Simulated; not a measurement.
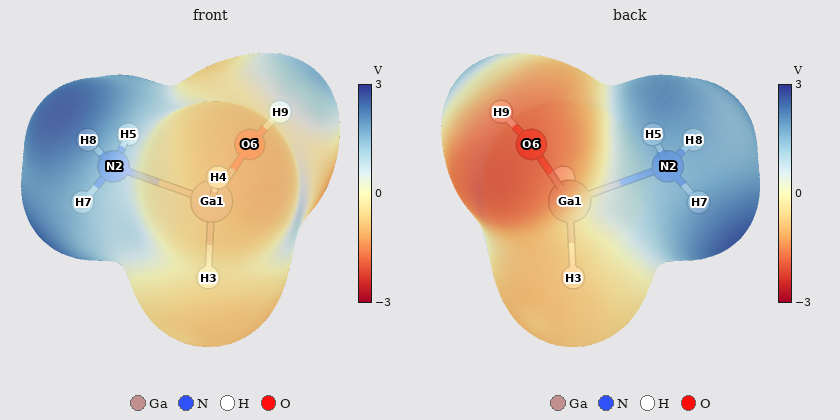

GaH6NO. The electrostatic potential painted on the density surface at 0.002 e/bohr³, seen from the front and from behind; red is negative and blue positive.

The product side of a reaction path; geometry: PBE0-D4/def2-TZVP.

These are results of an electronic-structure code, RKS PBE0-D4/def2-TZVPP, not measurements.

Input file:

```
crystal:
  periodic: [false, false, false]
  atoms:
    - {symbol: Ga, position_ang: [-0.828788, -0.476747, -0.306938]}
    - {symbol: N, position_ang: [0.975354, 0.672030, -0.372037]}
    - {symbol: H, position_ang: [-0.528451, -1.567112, -1.399743]}
    - {symbol: H, position_ang: [-1.971343, 0.605664, -0.427522]}
    - {symbol: H, position_ang: [1.334428, 0.434367, 0.549616]}
    - {symbol: O, position_ang: [-0.410003, -0.991778, 1.406225]}
    - {symbol: H, position_ang: [1.646093, 0.385294, -1.074675]}
    - {symbol: H, position_ang: [0.851081, 1.675524, -0.428053]}
    - {symbol: H, position_ang: [-1.068271, -0.737243, 2.053126]}
basis:
  gaussian: {orbitals: def2-TZVPP}
hamiltonian: {xc: pbe0, dispersion: d4}
output: {orbitals: {seedname: orbitals}}
```

Run with:

```sh
dft run in.yaml --threads 4 --pin off --events-out ev --progress --plain --max-ram 9574MiB
```

### Describe the electrostatic potential map.

The most negative region (about −2.1 V, or −48 kcal/mol for a unit charge) lies over O6, the most positive (about +2.7 V, or +62 kcal/mol for a unit charge) over H7 and H8. O6 is a likely acceptor of a hydrogen bond.

Run time: the PBE0-D4/def2-TZVPP run behind this (9 atoms in its input) took 5.5 s of wall time on 4 threads of Intel Xeon at 2.5 GHz. The host was shared, and the program was a development build.
